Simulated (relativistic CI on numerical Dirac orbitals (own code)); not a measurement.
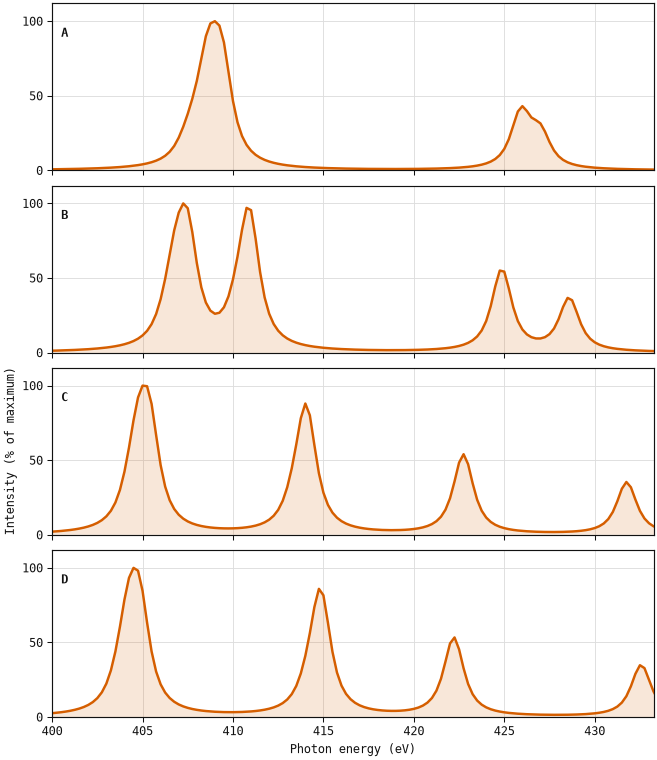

M₂,₃ X-ray absorption of Mo⁶⁺ (molybdenum, Z = 42), [Kr], in 4 environments. Multiplet model: relativistic Dirac–Coulomb–Breit theory, one configuration a step, Slater integrals scaled by 0.8, 300 K, Voigt broadening (Lorentzian 1.2 eV, Gaussian 0.4 eV full widths), computed with a radial Dirac CI code.

(1) a field of Oh symmetry with 10Dq = 8,500 cm⁻¹
(2) a field of Oh symmetry with 10Dq = 83,500 cm⁻¹
(3) a field of Oh symmetry with 10Dq = 29,950 cm⁻¹
(4) a field of Oh symmetry with 10Dq = 72,750 cm⁻¹

Q: Match the spectra to the environments.

A: A is (1), maxima at 409.0 eV (100) and 426.0 eV (43); B is (3), maxima at 407.3 eV (100), 410.9 eV (97), 424.9 eV (55) and 428.6 eV (37); C is (4), maxima at 405.1 eV (100), 414.0 eV (88), 422.7 eV (54) and 431.8 eV (35); D is (2), maxima at 404.6 eV (100), 414.8 eV (86), 422.2 eV (53) and 432.6 eV (35) (heights in % of each maximum). The ground-state spin is S = 0.00 in all.

Note: free-ion energies, so absolute edge positions are off by a few eV from solids.
